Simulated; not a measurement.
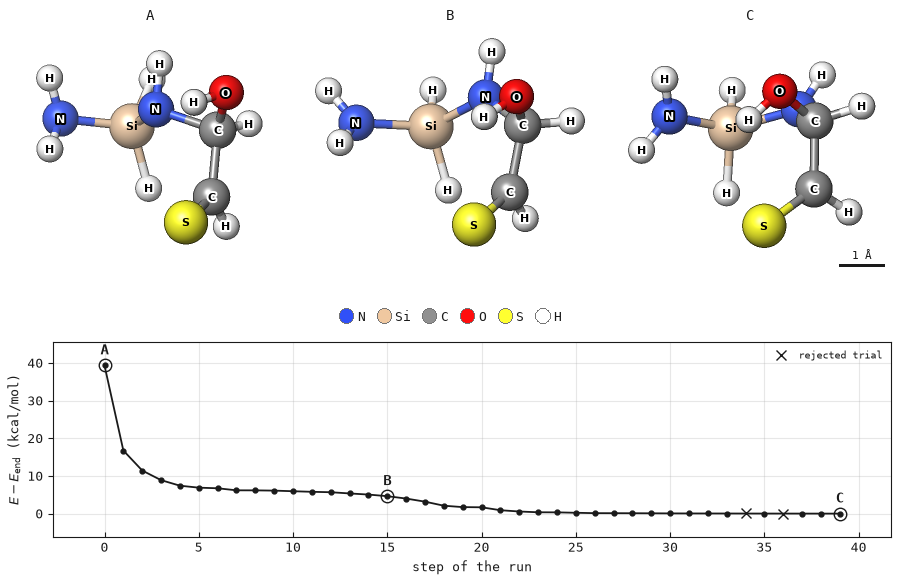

Frames of a relaxation of C₂H₈N₂OSSi, marked on the history of the run. A ball-and-stick model, seen from a free direction.

The run was meant to prepare an end point of a later path (inversion) calculation, from a guessed geometry; whether the relaxed structure still is that end point isn't judged here.

Computed with RKS B3LYP-D4/def2-SVP.

Input file:
```yaml
crystal:
  periodic: [false, false, false]
  atoms:
    - { symbol: "N", position_ang: [-2.4493, 0.3597, 0.6249] }
    - { symbol: Si, position_ang: [-0.9418, 0.5916, 1.2015] }
    - { symbol: "N", position_ang: [-0.186, -0.5019, 0.1772] }
    - { symbol: C, position_ang: [1.3182, -0.4231, -0.1876] }
    - { symbol: O, position_ang: [1.5907, -1.7021, -0.7164] }
    - { symbol: C, position_ang: [1.4746, 0.7218, -1.1864] }
    - { symbol: S, position_ang: [1.2862, 0.5385, -2.8397] }
    - { symbol: H, position_ang: [-2.4341, 0.5945, -0.3954] }
    - { symbol: H, position_ang: [-2.7706, -0.5501, 0.75] }
    - { symbol: H, position_ang: [-0.433, 1.9478, 0.9363] }
    - { symbol: H, position_ang: [-0.8444, 0.1221, 2.6109] }
    - { symbol: H, position_ang: [-0.257, -1.4171, 0.6201] }
    - { symbol: H, position_ang: [1.8398, -0.2278, 0.6689] }
    - { symbol: H, position_ang: [1.039, -1.7675, -1.4993] }
    - { symbol: H, position_ang: [1.7459, 1.6628, -0.7357] }
basis:
  gaussian: { orbitals: def2-SVP }
hamiltonian:
  xc: b3lyp
  dispersion: d4
relax:
  f_tol: 0.015
  max_steps: 40
```

Run as
```bash
dft run input.yaml --threads 2 --pin off --max-ram 3072MiB --backend cpu --events-out ev --progress --plain --runs-dir out
```

> What happens along the run?

The relaxation stopped without meeting its thresholds, so the last structure isn't shown to be converged. It used up its limit of 40 steps. Over 37 accepted moves (39 points after the start) the energy falls by 39.3 kcal/mol. The largest force component goes from 4.1 to 0.1 eV/Å. The line search rejected the trial steps at points 34, 36 of the run, counted from 0. The largest move after the best rigid fit is that of H12, 1.85 Å. Largest moves by element: H 1.85 Å, N 1.20 Å, O 1.04 Å, S 0.85 Å, C 0.23 Å, Si 0.08 Å. Among the contacts that change: N3–C4 1.550 → 1.451 Å, N1–Si2 1.631 → 1.722 Å, C4–H13 1.022 → 1.106 Å, Si2–N3 1.678 → 1.754 Å. Among the angles between lasting bonds that change: N1–Si2–N3 96.2° → 112.9°, Si2–N1–H8 107.4° → 122.2°, N3–C4–O5 103.3° → 115.3°. Among other motions, groups turn about C4–O5 by about 35°, C4–C6 by about 20°. The run took 3.6 min on 2 threads of Arm Neoverse V2 (shared host), peak memory 0.45 GiB. From step 0 to 15: H12 moves most (0.87 Å), energy −34.7 kcal/mol. From step 15 to 39: H9 moves most (1.64 Å), energy −4.63 kcal/mol.
